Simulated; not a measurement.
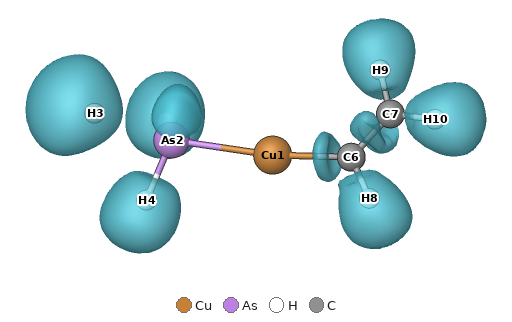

C$_{2}$H$_{5}$AsCu···H (Cu(AsH3)(vinyl)) (charge −1, doublet). Isosurface of the electron localisation function at 0.8 (cyan), seen at a tilt. Core shells and regions of very low density are left out.

Geometry: PBE0-D4/def2-SVPD; the highest occupied orbital lies above zero, a sign that basis and functional describe the outermost electron poorly.

Computed with an electronic-structure code, UKS PBE0-D4/def2-TZVPD.

```yaml
atoms:
  - { symbol: Cu, position_ang: [-0.2095, -0.3210, 0.1128] }
  - { symbol: As, position_ang: [0.1832, -0.3032, 2.4758] }
  - { symbol: H, position_ang: [1.1255, -0.2119, 4.1273] }
  - { symbol: H, position_ang: [-0.5345, -1.5316, 3.0174] }
  - { symbol: H, position_ang: [-0.8282, 0.6740, 3.0575] }
  - { symbol: C, position_ang: [-0.1218, -0.2870, -1.8165] }
  - { symbol: C, position_ang: [0.1594, 0.7544, -2.6266] }
  - { symbol: H, position_ang: [-0.3458, -1.2097, -2.3874] }
  - { symbol: H, position_ang: [0.4065, 1.7494, -2.2326] }
  - { symbol: H, position_ang: [0.1653, 0.6866, -3.7278] }
```

### Identify the bonds, lone pairs and shells in this picture.

The ELF exceeds this value in one region between bonded C–C atoms (shared pairs), six regions around hydrogen nuclei, one lobe of the valence shell of C pointing towards Cu (polar bonds) and one lobe on As, pointing away from the bonds (non-bonding electrons).

Values along some short contacts:
As2···H3 (1.90 Å): the ELF climbs to about 1 towards the hydrogen, whose own shell it is. C–C (1.35 Å): the ELF peaks at about 0.95 between the atoms: localised, covalent bonding.

Run time: the PBE0-D4/def2-TZVPD single point behind this (10 atoms in its input) took 12 s of wall time on 4 threads of Arm Neoverse V2. The command was `dft run in.yaml --threads 4 --pin off --events-out ev --progress --plain --max-ram 3916MiB`. The host was shared, so the time is rough. The program was a development build.
